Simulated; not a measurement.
# Tl2SnS4: a trial structure relaxed

Where does Tl2SnS4 go from the start given, K2NiF4 type (I4/mmm, No. 139)?

Program: an electronic-structure code. Level of theory: DFT PBE, scalar-relativistic, plane waves, PAW. These are calculated values, not measurements.

**1. Starting point**

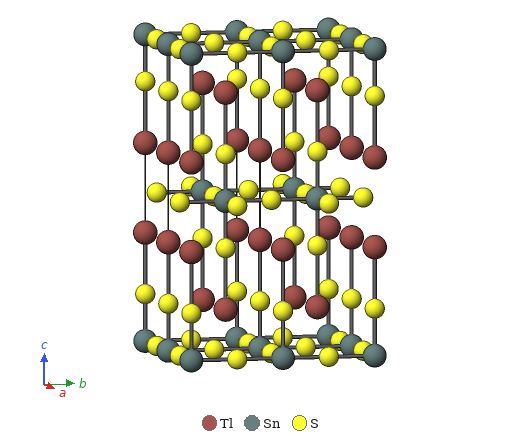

The starting structure, seen slightly off an axis (thallium brown, tin teal, sulfur yellow). 2×2×1 cells are drawn. Atoms on the faces are drawn again on the opposite ones. The cell drawn here is the conventional one.

As a file:

```
Tl Sn S
1.0
    -2.30665    2.30665    7.52290
     2.30665   -2.30665    7.52290
     2.30665    2.30665   -7.52290
Tl Sn S
2 1 4
Direct
  0.35377 0.35377 0.00000
  0.64623 0.64623 0.00000
  0.00000 0.00000 0.00000
  0.50000 0.00000 0.50000
  0.00000 0.50000 0.50000
  0.15331 0.15331 0.00000
  0.84669 0.84669 0.00000
```

**2. A first look at the start**

File input.yaml:

```yaml
crystal:
  lattice:
    - [-2.3066479244, 2.3066479244, 7.5229025754]
    - [2.3066479244, -2.3066479244, 7.5229025754]
    - [2.3066479244, 2.3066479244, -7.5229025754]
  atoms:
    - { symbol: Tl, position: [0.35377, 0.35377, 0.0] }
    - { symbol: Tl, position: [0.64623, 0.64623, 0.0] }
    - { symbol: Sn, position: [0.0, 0.0, 0.0] }
    - { symbol: S, position: [0.5, 0.0, 0.5] }
    - { symbol: S, position: [0.0, 0.5, 0.5] }
    - { symbol: S, position: [0.15331, 0.15331, 0.0] }
    - { symbol: S, position: [0.84669, 0.84669, 0.0] }
basis:
  ecutwfc: 420
kpoints:
  mp_grid: { grid: [6, 6, 6] }
hamiltonian:
  xc: pbe
scf:
  occupations: { method: gaussian, width: 0.1 }
  lower_state_search: "off"
output:
  forces: true
  stress: true
  eigenvalues: true
```

The run is started by

```bash
> dft run input.yaml --threads 1 --pin off --max-ram 2560MiB --backend cpu --events-out ev --progress --plain --runs-dir out
```

What it wrote, cut to the lines that bear on the results:

```text
Warning: RAYON_NUM_THREADS=1 ignored (pool sized by the plan → 1); use --threads N
[...]
Pseudopotentials: kind: paw
Pseudopotential: Tl, paw, valence charge 13, recommended cutoff 420 eV (normal), Tl.paw
Pseudopotential: Sn, paw, valence charge 14, recommended cutoff 420 eV (normal), Sn.paw
Pseudopotential: S, paw, valence charge 6, recommended cutoff 420 eV (normal), S.paw
Functional definition: PBE
[...]
Crystal: 7 atoms, lattice volume = 160.106 Å³
Basis set: ecut = 420 eV, 3161 PW (Γ), FFT grids on a1+a3, a2+a3, a3, exchange–correlation on 64×64×120 points (8 copies of the dense FFT grid, shifted against one another)
Bands: 39, of which v1, the nominal top of the filled ones, is band 32 counted from 1 (31 counted from 0)
[...]
Free energy (F): -32518.641829 eV
[...]
E sigma→0 (E₀):  -32518.620552 eV
Entropy (-TS):   -0.042555 eV (-6.079 meV/atom)
Fermi energy:    7.630126 eV
[...]
--- Forces (eV/Å), atoms counted from 1 ---
  atom   1  Tl     0.00000000    -0.00000000    -0.16398069
  atom   2  Tl    -0.00000000    -0.00000000     0.16398069
  atom   3  Sn     0.00000000     0.00000000     0.00000000
  atom   4  S      0.00000000     0.00000000    -0.00000000
  atom   5  S      0.00000000    -0.00000000    -0.00000000
  atom   6  S     -0.00000000     0.00000000     3.00915720
  atom   7  S      0.00000000     0.00000000    -3.00915720
[...]
--- Stress (GPa, compression-positive) ---
       16.464990       0.000000       0.000000
        0.000000      16.464990       0.000000
        0.000000      -0.000000      13.888053
  P = ⅓ Tr σ = 15.6060 GPa (156.060 kbar)
--- Band table (eV; the first three rows and the last of 30) ---
[...]
```

Run time: 13 s. Hardware: 1 thread of Arm Neoverse V1, shared host; peak memory 0.46 GiB.

From the probe: pressure 15.6 GPa, largest force 3.01 eV/Å, gap on this mesh none (metal). With stress or forces this large, a rough relaxation on a coarse mesh goes ahead of the careful one.

(Continued in part 2 of 3.)
